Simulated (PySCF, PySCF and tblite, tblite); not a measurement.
# 1-isopropylhydrazine (C₃H₁₀N₂): a scan of pyramidal angle

How do energy and shieldings of 1-isopropylhydrazine (C₃H₁₀N₂) (`CC(C)NN`) change along pyramidal angle?

Programs: PySCF 2.14.0 with density-fitted response routines of our own, and tblite 0.8.0. All values are computed, except where a source is named. Atoms count from 0 throughout.

## (1) The molecule as given

15 atoms, charge 0, multiplicity 1; geometry from: force field or distance geometry start.

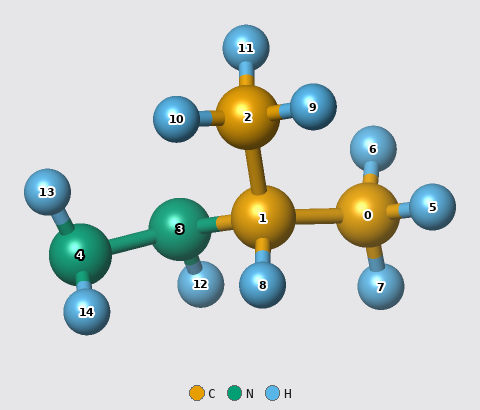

The starting geometry (carbon amber, nitrogen teal, hydrogen blue), atoms numbered.

## (2) GFN2-xTB relaxation, start minimum

Job settings and geometry (Å):

```
{"job": {"xc": "GFN2-xTB", "basis": "xTB", "kind": "relax"}, "charge": 0, "multiplicity": 1}
C     -1.582200    -0.108100    -0.629800
C     -0.104900     0.046600    -0.322400
C      0.142400     1.326300     0.483700
N      0.336900    -1.136500     0.437000
N      1.775500    -1.225400     0.532400
H     -1.955700     0.754300    -1.206600
H     -2.191000    -0.170700     0.281300
H     -1.773500    -0.998800    -1.223000
H      0.443300     0.096500    -1.266300
H     -0.256600     2.194500    -0.064800
H      1.196100     1.504600     0.656400
H     -0.376200     1.295600     1.453800
H     -0.051100    -1.989200     0.021700
H      2.155500    -0.546500     1.191100
H      2.237100    -1.035200    -0.366500
```

Run with:

```
> OMP_NUM_THREADS=1 python ens_run.py task.json out
```

One launch serves the whole session.

Log:

```text
step      E/eV     max force
  0    -471.25373    1.133
  1    -471.30097    0.722
  2    -471.32072    0.459
  3    -471.33471    0.283
  4    -471.34010    0.153
  5    -471.34180    0.091
  6    -471.34272    0.086
  7    -471.34368    0.071
  8    -471.34430    0.057
  9    -471.34473    0.046
 10    -471.34510    0.051
 11    -471.34548    0.056
 12    -471.34579    0.050
 13    -471.34603    0.041
 14    -471.34623    0.035
 15    -471.34643    0.043
 16    -471.34660    0.048
 17    -471.34671    0.032
 18    -471.34677    0.019
 19    -471.34681    0.019
 20    -471.34684    0.017
 21    -471.34687    0.016
 22    -471.34690    0.015
 23    -471.34695    0.018
 24    -471.34700    0.021
 25    -471.34705    0.020
 26    -471.34710    0.020
 27    -471.34713    0.014
 28    -471.34715    0.011
 29    -471.34717    0.013
 30    -471.34719    0.014
 31    -471.34720    0.014
 32    -471.34722    0.010
 33    -471.34723    0.008
 34    -471.34724    0.008
 35    -471.34725    0.010
 36    -471.34727    0.015
 37    -471.34729    0.016
 38    -471.34731    0.015
 39    -471.34734    0.018
 40    -471.34736    0.017
 41    -471.34738    0.012
 42    -471.34739    0.009
 43    -471.34740    0.011
 44    -471.34741    0.012
 45    -471.34743    0.010
 46    -471.34744    0.008
 47    -471.34744    0.007
 48    -471.34745    0.006
 49    -471.34746    0.007
 50    -471.34747    0.007
 51    -471.34747    0.007
 52    -471.34748    0.006
 53    -471.34748    0.007
 54    -471.34749    0.007
 55    -471.34749    0.005
 56    -471.34750    0.004
 57    -471.34750    0.004
 58    -471.34750    0.005
 59    -471.34750    0.005
 60    -471.34751    0.005
 61    -471.34751    0.006
 62    -471.34752    0.005
 63    -471.34752    0.004
 64    -471.34752    0.004
 65    -471.34752    0.004
 66    -471.34752    0.004
 67    -471.34753    0.002
```

Gain 0.094 eV; displacement 0.05 Å root mean square.

## (3) Relaxed scan, pyramidal angle

Job settings and geometry (Å):

```
{"job": {"xc": "GFN2-xTB", "basis": "xTB", "coordinate": [["t", [14, 3, 13, 4], 0.3333333333333333], ["t", [3, 13, 14, 4], 0.3333333333333333], ["t", [13, 14, 3, 4], 0.3333333333333333]], "kind": "drive"}, "charge": 0, "multiplicity": 1}
C     -1.595254    -0.111077    -0.629311
C     -0.108919     0.059882    -0.337801
C      0.140415     1.338919     0.461570
N      0.348737    -1.091601     0.437076
N      1.751931    -1.244686     0.539456
H     -1.978068     0.756113    -1.161092
H     -2.139437    -0.221623     0.304851
H     -1.769286    -0.995242    -1.239539
H      0.441492     0.132052    -1.299955
H     -0.254309     2.198777    -0.073203
H      1.204541     1.498723     0.623560
H     -0.350622     1.263929     1.428163
H     -0.014639    -1.949044     0.026983
H      2.093219    -0.595352     1.242664
H      2.225785    -1.031781    -0.345333
```

Log:

```text
point  coordinate     E/eV
  0    -35.500     -471.34748
  1    -26.200     -471.28922
  2    -13.600     -471.15579
  3     -0.100     -471.08302
  4     13.400     -471.12752
  5     26.000     -471.23755
  6     35.300     -471.28151
  7     43.000     -471.19557
```

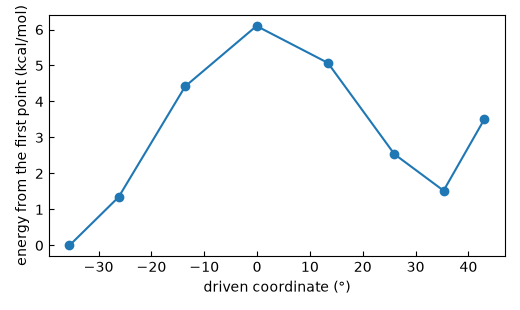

Energy along the scan.

## (4) Relaxed scan, pyramidal angle

job is that of step 3.

Log:

```text
point  coordinate     E/eV
  0    -43.100     -471.27125
```

## (5) Shieldings, coordinate held at 43: PBE0/pcSseg-1

Job settings and geometry (Å):

```
{"job": {"kind": "nmr", "xc": "PBE0", "basis": "pcSseg-1", "every": 1, "pop": false}, "charge": 0, "multiplicity": 1}
C     -1.602267    -0.147679    -0.597769
C     -0.125756     0.146372    -0.356268
C      0.060906     1.456447     0.401671
N      0.436211    -0.934943     0.443711
N      1.870233    -0.812086     0.554937
H     -2.064885     0.675668    -1.135372
H     -2.107164    -0.275130     0.356418
H     -1.728661    -1.057568    -1.182719
H      0.393870     0.226664    -1.330848
H     -0.306784     2.291845    -0.188146
H      1.115176     1.603088     0.615898
H     -0.481241     1.413585     1.341770
H      0.169868    -1.832511     0.035232
H      2.090005    -1.502606     1.275948
H      2.274010    -1.250855    -0.284394
```

Log:

```text
coarse grid: 11584 points
cycle   1  E = -229.4259862022  dE =  3.383e-01  |g| = 4.354e-01  |ddm| = 3.184e+00
cycle   2  E = -229.4225111201  dE =  3.475e-03  |g| = 4.596e-01  |ddm| = 8.043e-01
cycle   3  E = -229.4739095882  dE = -5.140e-02  |g| = 4.437e-02  |ddm| = 4.173e-01
cycle   4  E = -229.4742595888  dE = -3.500e-04  |g| = 1.587e-02  |ddm| = 4.506e-02
cycle   5  E = -229.4743110035  dE = -5.141e-05  |g| = 5.082e-03  |ddm| = 1.754e-02
cycle   6  E = -229.4743166654  dE = -5.662e-06  |g| = 8.289e-04  |ddm| = 4.392e-03
final grid: 109328 points
cycle   7  E = -229.5000219852  dE = -3.221e-05  |g| = 9.086e-03  |ddm| = 2.484e-02
cycle   8  E = -229.5000139926  dE =  7.993e-06  |g| = 1.088e-02  |ddm| = 1.630e-02
cycle   9  E = -229.5000420017  dE = -2.801e-05  |g| = 5.120e-04  |ddm| = 9.081e-03
cycle  10  E = -229.5000420512  dE = -4.957e-08  |g| = 1.902e-04  |ddm| = 5.601e-04
cycle  11  E = -229.5000420593  dE = -8.076e-09  |g| = 3.988e-05  |ddm| = 1.881e-04
cycle  12  E = -229.5000420597  dE = -3.442e-10  |g| = 1.297e-05  |ddm| = 4.912e-05
converged SCF energy = -229.5000420597

GIAO shielding tensors (ppm)
atom      isotropic    diamagn.    paramagn.     s11        s22        s33       span
  0 C      163.554     247.680     -84.126    148.239    153.201    189.221     40.981
  1 C      131.452     243.270    -111.818    116.843    122.425    155.087     38.243
  2 C      164.011     246.821     -82.810    144.431    160.449    187.154     42.722
  3 N      156.008     318.148    -162.139    120.074    151.420    196.530     76.456
  4 N      181.726     307.929    -126.203    141.625    155.388    248.165    106.539
  5 H       30.596      29.845       0.751     26.364     28.473     36.951     10.587
  6 H       30.825      30.326       0.499     27.627     28.766     36.082      8.455
  7 H       30.848      30.547       0.301     26.594     28.485     37.466     10.872
  8 H       28.948      31.925      -2.977     26.111     27.265     33.469      7.357
  9 H       31.053      30.104       0.948     27.041     28.654     37.463     10.421
 10 H       29.264      29.303      -0.039     24.151     29.139     34.501     10.350
 11 H       31.163      30.195       0.968     28.168     28.621     36.701      8.533
 12 H       29.359      34.754      -5.395     19.881     32.793     35.403     15.522
 13 H       28.475      29.468      -0.993     21.571     26.491     37.363     15.792
 14 H       29.009      30.001      -0.991     22.381     26.641     38.006     15.625
```

Run time: 8.3 s. Hardware: 1 thread of Intel Xeon 6975P-C, shared host; peak memory 0.61 GiB.

This run: HOMO -6.51 eV, LUMO 1.19 eV; dipole 2.26 D.

## (6) Shieldings, coordinate held at -0.1: PBE0/pcSseg-1

Job settings and geometry (Å):

```
{"job": {"kind": "nmr", "xc": "PBE0", "basis": "pcSseg-1", "every": 1, "pop": false}, "charge": 0, "multiplicity": 1}
C     -1.617239    -0.118445    -0.621675
C     -0.131349     0.104973    -0.369505
C      0.103527     1.386089     0.426018
N      0.387121    -1.028366     0.400848
N      1.770971    -1.059344     0.501617
H     -2.042428     0.729049    -1.152525
H     -2.134789    -0.236705     0.326587
H     -1.777266    -1.014241    -1.218725
H      0.392034     0.193189    -1.341852
H     -0.278307     2.246633    -0.116938
H      1.166792     1.525684     0.602380
H     -0.401148     1.316529     1.385703
H      0.031739    -1.899627     0.000519
H      2.172003    -0.965069     1.410022
H      2.357986    -1.168889    -0.306786
```

Log:

```text
coarse grid: 11584 points
cycle   1  E = -229.4235877571  dE =  4.071e-01  |g| = 4.266e-01  |ddm| = 3.211e+00
cycle   2  E = -229.4183528659  dE =  5.235e-03  |g| = 4.635e-01  |ddm| = 7.554e-01
cycle   3  E = -229.4698562084  dE = -5.150e-02  |g| = 3.194e-02  |ddm| = 3.938e-01
cycle   4  E = -229.4700045970  dE = -1.484e-04  |g| = 1.546e-02  |ddm| = 3.418e-02
cycle   5  E = -229.4700539722  dE = -4.938e-05  |g| = 4.089e-03  |ddm| = 1.618e-02
cycle   6  E = -229.4700575453  dE = -3.573e-06  |g| = 7.910e-04  |ddm| = 3.658e-03
final grid: 109328 points
cycle   7  E = -229.4965692280  dE = -3.302e-05  |g| = 9.063e-03  |ddm| = 2.827e-02
cycle   8  E = -229.4965626205  dE =  6.608e-06  |g| = 1.056e-02  |ddm| = 1.581e-02
cycle   9  E = -229.4965889120  dE = -2.629e-05  |g| = 4.268e-04  |ddm| = 8.686e-03
cycle  10  E = -229.4965889443  dE = -3.226e-08  |g| = 1.882e-04  |ddm| = 5.209e-04
cycle  11  E = -229.4965889520  dE = -7.733e-09  |g| = 4.090e-05  |ddm| = 1.811e-04
cycle  12  E = -229.4965889523  dE = -3.253e-10  |g| = 1.382e-05  |ddm| = 4.595e-05
converged SCF energy = -229.4965889523

GIAO shielding tensors (ppm)
atom      isotropic    diamagn.    paramagn.     s11        s22        s33       span
  0 C      164.555     247.920     -83.365    149.277    155.143    189.245     39.968
  1 C      128.143     243.682    -115.539    108.262    120.166    156.001     47.738
  2 C      163.890     247.531     -83.641    144.127    160.320    187.223     43.096
  3 N      166.923     315.842    -148.919    118.305    182.959    199.506     81.201
  4 N      207.235     314.496    -107.261    138.477    199.400    283.828    145.351
  5 H       30.670      29.939       0.730     26.368     28.533     37.107     10.739
  6 H       30.878      30.362       0.516     27.601     28.844     36.191      8.590
  7 H       30.839      30.474       0.364     26.543     28.548     37.425     10.882
  8 H       29.135      32.198      -3.063     26.457     27.567     33.381      6.925
  9 H       31.015      30.481       0.535     27.000     28.686     37.361     10.361
 10 H       29.656      30.506      -0.851     25.037     29.114     34.817      9.780
 11 H       31.185      30.633       0.552     28.202     28.668     36.685      8.483
 12 H       28.959      33.006      -4.048     18.517     31.876     36.483     17.966
 13 H       28.758      31.086      -2.328     22.162     25.253     38.859     16.697
 14 H       29.634      31.050      -1.417     22.676     26.717     39.508     16.832
```

It took 8.5 s on 1 thread of Intel Xeon 6975P-C, shared host; peak memory 0.68 GiB.

This run: HOMO -6.39 eV, LUMO 1.56 eV; dipole 1.16 D.

## (7) Shieldings, coordinate held at -43.1: PBE0/pcSseg-1

Job settings and geometry (Å):

```
{"job": {"kind": "nmr", "xc": "PBE0", "basis": "pcSseg-1", "every": 1, "pop": false}, "charge": 0, "multiplicity": 1}
C     -1.579633    -0.111503    -0.633159
C     -0.094031     0.047049    -0.329083
C      0.154753     1.328108     0.468861
N      0.342948    -1.106123     0.448035
N      1.763563    -1.283532     0.545039
H     -1.950617     0.760752    -1.164498
H     -2.131434    -0.221453     0.296412
H     -1.756965    -0.991283    -1.248424
H      0.464385     0.114412    -1.288346
H     -0.241725     2.185295    -0.068636
H      1.217900     1.496518     0.630393
H     -0.336951     1.254477     1.435285
H     -0.031050    -1.958803     0.037749
H      2.040978    -0.533152     1.182975
H      2.161085    -0.948373    -0.347464
```

Log:

```text
coarse grid: 11584 points
cycle   1  E = -229.4307070023  dE =  3.419e-01  |g| = 4.192e-01  |ddm| = 3.177e+00
cycle   2  E = -229.4300012779  dE =  7.057e-04  |g| = 4.303e-01  |ddm| = 7.651e-01
cycle   3  E = -229.4750006340  dE = -4.500e-02  |g| = 4.043e-02  |ddm| = 3.920e-01
cycle   4  E = -229.4752839113  dE = -2.833e-04  |g| = 1.446e-02  |ddm| = 4.059e-02
cycle   5  E = -229.4753226922  dE = -3.878e-05  |g| = 5.561e-03  |ddm| = 1.732e-02
cycle   6  E = -229.4753291315  dE = -6.439e-06  |g| = 9.060e-04  |ddm| = 4.654e-03
final grid: 109328 points
cycle   7  E = -229.5016431865  dE = -3.634e-05  |g| = 9.148e-03  |ddm| = 2.824e-02
cycle   8  E = -229.5016366997  dE =  6.487e-06  |g| = 1.061e-02  |ddm| = 1.630e-02
cycle   9  E = -229.5016634761  dE = -2.678e-05  |g| = 4.351e-04  |ddm| = 8.951e-03
cycle  10  E = -229.5016635100  dE = -3.388e-08  |g| = 2.023e-04  |ddm| = 5.715e-04
cycle  11  E = -229.5016635188  dE = -8.811e-09  |g| = 4.647e-05  |ddm| = 2.036e-04
cycle  12  E = -229.5016635192  dE = -4.183e-10  |g| = 1.446e-05  |ddm| = 4.902e-05
converged SCF energy = -229.5016635192

GIAO shielding tensors (ppm)
atom      isotropic    diamagn.    paramagn.     s11        s22        s33       span
  0 C      163.374     248.081     -84.707    143.624    157.202    189.298     45.674
  1 C      125.746     245.259    -119.513     97.359    123.021    156.857     59.498
  2 C      164.289     248.760     -84.471    143.156    161.906    187.805     44.649
  3 N      160.294     318.169    -157.875    118.839    165.819    196.224     77.385
  4 N      173.164     314.990    -141.826    105.208    168.343    245.940    140.732
  5 H       30.674      30.223       0.451     26.308     28.618     37.096     10.788
  6 H       30.628      30.503       0.124     27.409     28.632     35.842      8.434
  7 H       30.688      30.618       0.070     26.443     28.372     37.250     10.807
  8 H       29.290      32.785      -3.495     26.643     27.714     33.512      6.869
  9 H       30.861      30.862      -0.001     26.764     28.715     37.104     10.340
 10 H       30.256      31.526      -1.270     25.653     29.323     35.792     10.140
 11 H       31.003      30.916       0.087     28.000     28.447     36.562      8.562
 12 H       29.439      33.670      -4.231     20.267     31.644     36.405     16.139
 13 H       28.332      31.488      -3.157     22.568     26.862     35.565     12.998
 14 H       29.968      31.468      -1.500     24.850     27.785     37.267     12.417
```

Wall time 8.3 s (1 thread of Intel Xeon 6975P-C, shared host); peak memory 0.68 GiB.

In short: HOMO -6.68 eV, LUMO 1.24 eV; dipole 2.06 D.

## (8) Shieldings, coordinate held at 26: PBE0/pcSseg-1

Job settings and geometry (Å):

```
{"job": {"kind": "nmr", "xc": "PBE0", "basis": "pcSseg-1", "every": 1, "pop": false}, "charge": 0, "multiplicity": 1}
C     -1.614698    -0.132096    -0.610493
C     -0.132462     0.125817    -0.363646
C      0.080667     1.423364     0.409741
N      0.410069    -0.978417     0.421171
N      1.809649    -0.906966     0.516943
H     -2.057158     0.707833    -1.139649
H     -2.127532    -0.260134     0.339362
H     -1.759660    -1.031518    -1.206875
H      0.387995     0.207284    -1.337797
H     -0.279012     2.272427    -0.165329
H      1.138854     1.552634     0.616381
H     -0.453750     1.378144     1.354303
H      0.088244    -1.866325     0.021865
H      2.161410    -1.297040     1.376514
H      2.342428    -1.169956    -0.307328
```

Log:

```text
coarse grid: 11584 points
cycle   1  E = -229.4276151311  dE =  3.819e-01  |g| = 4.331e-01  |ddm| = 3.202e+00
cycle   2  E = -229.4230751787  dE =  4.540e-03  |g| = 4.641e-01  |ddm| = 7.965e-01
cycle   3  E = -229.4750393365  dE = -5.196e-02  |g| = 3.911e-02  |ddm| = 4.113e-01
cycle   4  E = -229.4752927704  dE = -2.534e-04  |g| = 1.599e-02  |ddm| = 4.133e-02
cycle   5  E = -229.4753452951  dE = -5.252e-05  |g| = 4.761e-03  |ddm| = 1.726e-02
cycle   6  E = -229.4753501875  dE = -4.892e-06  |g| = 8.489e-04  |ddm| = 4.305e-03
final grid: 109328 points
cycle   7  E = -229.5012212796  dE = -3.206e-05  |g| = 9.034e-03  |ddm| = 2.564e-02
cycle   8  E = -229.5012139496  dE =  7.330e-06  |g| = 1.071e-02  |ddm| = 1.598e-02
cycle   9  E = -229.5012408921  dE = -2.694e-05  |g| = 4.682e-04  |ddm| = 8.827e-03
cycle  10  E = -229.5012409324  dE = -4.028e-08  |g| = 1.871e-04  |ddm| = 5.363e-04
cycle  11  E = -229.5012409402  dE = -7.777e-09  |g| = 3.888e-05  |ddm| = 1.838e-04
cycle  12  E = -229.5012409405  dE = -3.084e-10  |g| = 1.370e-05  |ddm| = 4.645e-05
converged SCF energy = -229.5012409405

GIAO shielding tensors (ppm)
atom      isotropic    diamagn.    paramagn.     s11        s22        s33       span
  0 C      164.147     247.698     -83.551    149.372    153.771    189.297     39.925
  1 C      130.337     243.303    -112.966    114.902    120.859    155.250     40.348
  2 C      163.984     246.938     -82.953    144.293    160.242    187.419     43.126
  3 N      164.188     316.421    -152.234    122.553    173.310    196.700     74.147
  4 N      192.123     311.832    -119.710    139.105    176.432    260.831    121.726
  5 H       30.613      29.815       0.799     26.339     28.514     36.988     10.649
  6 H       30.870      30.276       0.595     27.628     28.779     36.204      8.577
  7 H       30.819      30.416       0.403     26.548     28.479     37.431     10.883
  8 H       29.054      31.983      -2.930     26.164     27.502     33.494      7.330
  9 H       31.076      30.230       0.846     27.073     28.698     37.456     10.383
 10 H       29.212      29.622      -0.410     24.227     29.120     34.289     10.061
 11 H       31.202      30.322       0.880     28.182     28.645     36.779      8.597
 12 H       29.101      33.495      -4.394     19.076     32.154     36.072     16.996
 13 H       28.665      30.313      -1.648     21.792     25.925     38.278     16.486
 14 H       29.425      30.364      -0.939     22.655     26.852     38.769     16.114
```

Run time: 7.8 s. Hardware: 1 thread of Intel Xeon 6975P-C, shared host; peak memory 0.68 GiB.

This run: HOMO -6.40 eV, LUMO 1.45 eV; dipole 1.76 D.

## (9) Shieldings, coordinate held at -26.2: PBE0/pcSseg-1

Job settings and geometry (Å):

```
{"job": {"kind": "nmr", "xc": "PBE0", "basis": "pcSseg-1", "every": 1, "pop": false}, "charge": 0, "multiplicity": 1}
C     -1.603485    -0.108130    -0.631094
C     -0.117156     0.077958    -0.350214
C      0.126494     1.354683     0.453356
N      0.362078    -1.071774     0.420803
N      1.753404    -1.196501     0.525556
H     -1.998072     0.752889    -1.164641
H     -2.140899    -0.219679     0.307027
H     -1.772659    -0.996274    -1.237018
H      0.425073     0.159086    -1.315174
H     -0.267798     2.216327    -0.079275
H      1.190417     1.509833     0.618973
H     -0.366077     1.275392     1.418879
H      0.003817    -1.932509     0.011717
H      2.137942    -0.684148     1.304208
H      2.286599    -1.098375    -0.335493
```

Log:

```text
coarse grid: 11584 points
cycle   1  E = -229.4299893265  dE =  3.754e-01  |g| = 4.240e-01  |ddm| = 3.195e+00
cycle   2  E = -229.4274166373  dE =  2.573e-03  |g| = 4.465e-01  |ddm| = 7.700e-01
cycle   3  E = -229.4754901650  dE = -4.807e-02  |g| = 3.710e-02  |ddm| = 3.941e-01
cycle   4  E = -229.4757142195  dE = -2.241e-04  |g| = 1.450e-02  |ddm| = 3.701e-02
cycle   5  E = -229.4757546275  dE = -4.041e-05  |g| = 5.090e-03  |ddm| = 1.663e-02
cycle   6  E = -229.4757601679  dE = -5.540e-06  |g| = 8.015e-04  |ddm| = 4.485e-03
final grid: 109328 points
cycle   7  E = -229.5018885864  dE = -3.436e-05  |g| = 9.159e-03  |ddm| = 2.754e-02
cycle   8  E = -229.5018819695  dE =  6.617e-06  |g| = 1.064e-02  |ddm| = 1.615e-02
cycle   9  E = -229.5019088057  dE = -2.684e-05  |g| = 4.224e-04  |ddm| = 8.850e-03
cycle  10  E = -229.5019088372  dE = -3.146e-08  |g| = 1.951e-04  |ddm| = 5.328e-04
cycle  11  E = -229.5019088454  dE = -8.188e-09  |g| = 4.326e-05  |ddm| = 1.866e-04
cycle  12  E = -229.5019088457  dE = -3.549e-10  |g| = 1.424e-05  |ddm| = 4.548e-05
converged SCF energy = -229.5019088457

GIAO shielding tensors (ppm)
atom      isotropic    diamagn.    paramagn.     s11        s22        s33       span
  0 C      164.025     248.045     -84.020    146.586    156.393    189.096     42.510
  1 C      126.692     244.469    -117.778    101.815    121.840    156.420     54.605
  2 C      164.080     248.260     -84.181    143.900    161.055    187.285     43.385
  3 N      164.482     316.524    -152.041    118.303    177.614    197.529     79.226
  4 N      192.016     313.689    -121.673    129.121    182.972    263.956    134.835
  5 H       30.669      30.090       0.578     26.352     28.558     37.096     10.744
  6 H       30.750      30.416       0.335     27.491     28.750     36.010      8.519
  7 H       30.772      30.540       0.232     26.492     28.477     37.346     10.854
  8 H       29.232      32.584      -3.352     26.783     27.517     33.395      6.613
  9 H       30.927      30.732       0.195     26.879     28.690     37.212     10.333
 10 H       30.097      31.327      -1.230     25.560     29.237     35.494      9.934
 11 H       31.087      30.847       0.240     28.118     28.579     36.564      8.446
 12 H       29.154      33.158      -4.003     19.190     31.705     36.567     17.377
 13 H       28.545      31.180      -2.634     22.546     25.823     37.267     14.721
 14 H       29.721      31.184      -1.463     23.414     27.123     38.627     15.213
```

Run time: 8.1 s. Hardware: 1 thread of Intel Xeon 6975P-C, shared host; peak memory 0.68 GiB.

In short: HOMO -6.53 eV, LUMO 1.42 eV; dipole 1.53 D.

(Part 1 of 4 ends here.)
